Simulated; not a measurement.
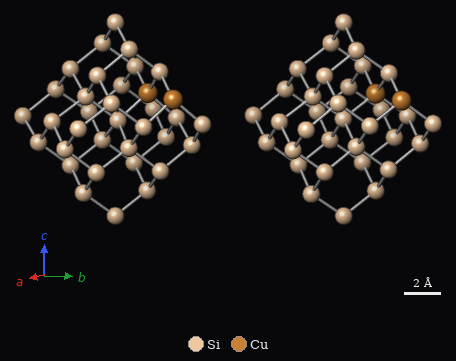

Two geometries of a defect cell of composition Si₆₂Cu₂, drawn at one scale. One is the start of a relaxation, the other its converged end. The picture is a ball-and-stick view of the atoms within 5.8 Å of the atom that moves most (axes of the cell of the calculation (origin shifted)), seen slightly off an axis.

The calculation used DFT, PBEsol, PAW, plane waves. (plane-wave cutoff 420 eV; k-point mesh 1 × 1 × 1; mesh shifted by (0.25, 0.25, 0.25); collinear spin; atoms relaxed in a fixed cell; force threshold 0.03 eV/Å; at most 80 steps)

**Which of the two is the end point?**

The left one is the relaxed one. The largest moves, 0.21 Å, are those of Si atoms. Largest moves by element: Si 0.21 Å, Cu 0.11 Å. The lattice vectors keep their values. Some distances before and after: Cu–Si 2.373 → 2.203 Å, Si–Si 2.284 → 2.419 Å, Si–Si 2.419 → 2.321 Å, Si–Si 2.305 → 2.396 Å. Among the angles between lasting bonds that change: Si–Cu–Si 111.2° → 100.3°, Si–Si–Cu 108.3° → 116.1°, Si–Cu–Si 108.0° → 115.6°. Over 6 geometry steps the energy falls by 1.043 eV per cell of the calculation. Largest force component: 1.3 eV/Å at the start, 0.016 eV/Å at the end. The program noted that the starting moments weren't kept.

Cost: the PBEsol relaxation behind this (64 atoms in its input) took 13 s on one NVIDIA GB300 GPU, with 8 threads of Arm Neoverse V2. Launch command: `dft run in.yaml --threads 8 --pin off --max-ram 118750MiB --runs-dir r --events-out ev --progress --plain --backend cuda --devices 0,`. The host was shared, and the program was a development build.
